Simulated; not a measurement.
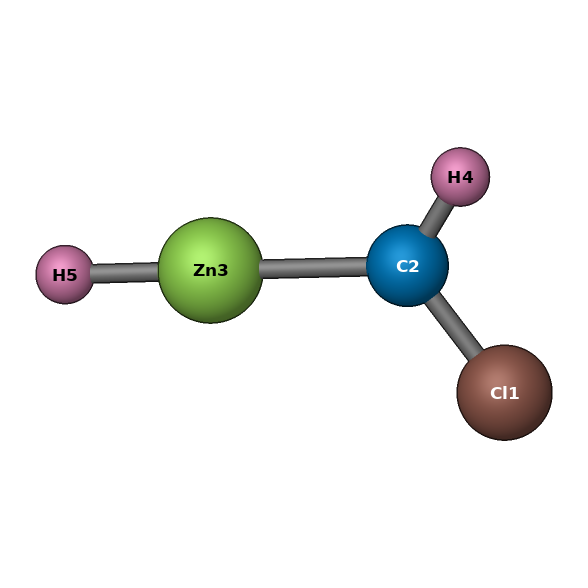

The questions are on Mulliken charges. The species has charge +1 and is a spin singlet. Computed geometry: PBE0-D4/def2-TZVP optimisation. No frequency run is at hand to confirm it as a minimum. Method: RKS PBE0-D4/def2-TZVP.

Give the Mulliken charges atom by atom.

```json
{"atom": "Cl1", "value (e)": "0.30"}
{"atom": "C2", "value (e)": "0.02"}
{"atom": "Zn3", "value (e)": "0.37"}
{"atom": "H4", "value (e)": "0.24"}
{"atom": "H5", "value (e)": "0.07"}
```

Mulliken values depend strongly on the basis set and can even reverse the polarity of a bond.

Run time: a run of the PBE0-D4/def2-TZVP relaxation behind this (5 atoms in its input) needed 36 s (wall time) on 2 threads of Intel Xeon Platinum 8259CL. The host was shared with other jobs. The program was a development build.
